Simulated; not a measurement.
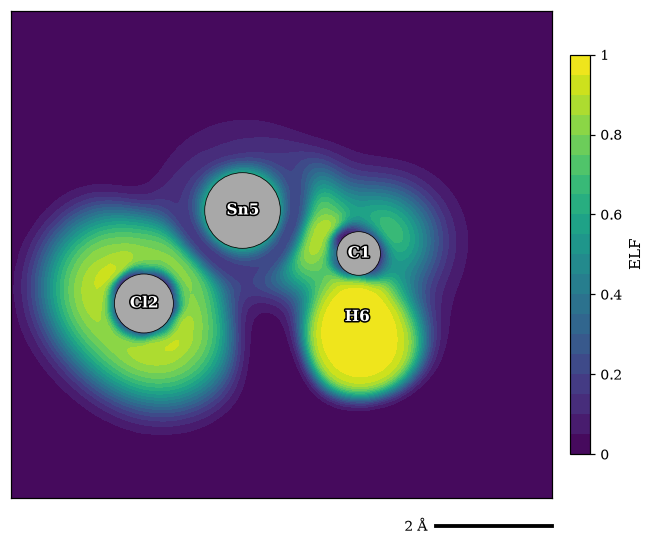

Figure. CH$_{3}$ClF$_{2}$Sn. Electron localisation function on the plane of atoms Sn5, C1 and H6. Grey discs cover the atomic cores.

Geometry: B3LYP-D3(BJ)/def2-SVP; core potentials replace the inner electrons of Sn.

Method: isolated molecule in a Gaussian basis; Kohn-Sham density functional theory, functional PBE0.

The calculation's input:

```
crystal:
  periodic: [false, false, false]
  atoms:
    - {symbol: C, position_ang: [0.072268, -0.733900, -0.291567]}
    - {symbol: Cl, position_ang: [2.707471, 0.919947, 1.903707]}
    - {symbol: F, position_ang: [-0.202330, 2.418687, 0.871940]}
    - {symbol: F, position_ang: [1.890420, 1.931174, -1.271671]}
    - {symbol: Sn, position_ang: [1.055311, 1.085190, 0.254227]}
    - {symbol: H, position_ang: [0.495625, -1.551795, 0.304875]}
    - {symbol: H, position_ang: [0.246174, -0.898557, -1.362884]}
    - {symbol: H, position_ang: [-0.998449, -0.609856, -0.083607]}
basis:
  gaussian:
    orbitals: def2-TZVPD
output:
  forces: true
  orbitals: {seedname: orbitals}
magnetization:
  spin_polarized: false
hamiltonian:
  xc: {name: PBE0}
```

Command:

```sh
dft run input.yaml --threads 2 --pin off --max-ram 4350MiB --events-out events.jsonl --progress --plain --runs-dir runs
```

Describe what can be read from this map.

Answer.
- The section cuts through C, Cl, Sn and H sites.
- C–Sn (2.14 Å): the ELF peaks at about 0.90 in the valence shell of C, 0.7 Å from its nucleus, and drops to about 0.20 between the two atoms.
- Sn–Cl (2.34 Å): the ELF peaks at about 0.80 in the valence shell of Cl, 0.8 Å from its nucleus, and drops to about 0.15 between the two atoms.
- C–H (1.10 Å): the ELF climbs to about 1 towards the hydrogen, as it does in any bond to H: an ordinary covalent bond to hydrogen.
- The ELF also peaks beside Cl2, away from the bonds: lone-pair regions.

The run behind this (8 atoms in its input) took 6 s (wall time) on 2 threads of Intel Xeon 6975P-C (Granite Rapids). The host was shared, so the time is rough. The program was a development build.
